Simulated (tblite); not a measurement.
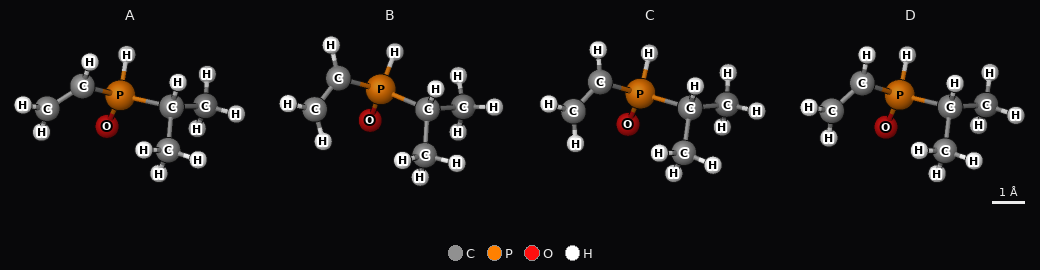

4 geometries from one relaxation of C₅H₁₁OP, in shuffled order. Style: ball-and-stick. Shown at a tilt.

Level of theory: GFN2-xTB geometry optimisation, gas phase in tblite. 

**Order the frames from highest to lowest energy.**

B, C, D, A. They are steps 0, 27, 56, 104, at +0.620 eV, +0.075 eV, +0.022 eV relative to the last. The largest move after the best rigid fit is that of an H atom, 1.06 Å. Largest moves by element: H 1.06 Å, C 0.36 Å, O 0.23 Å, P 0.19 Å. Some distances before and after: C–P 1.750 → 1.808 Å, C–H 1.136 → 1.089 Å, O–P 1.507 → 1.463 Å, C–P 1.827 → 1.847 Å. Bond angles that change, for instance: C–P–H 110.7° → 102.6°, O–P–H 106.1° → 113.8°, O–P–C 107.7° → 114.8°. Groups turn about C–P by about 45°. The energy falls by 0.620 eV in 104 geometry steps.
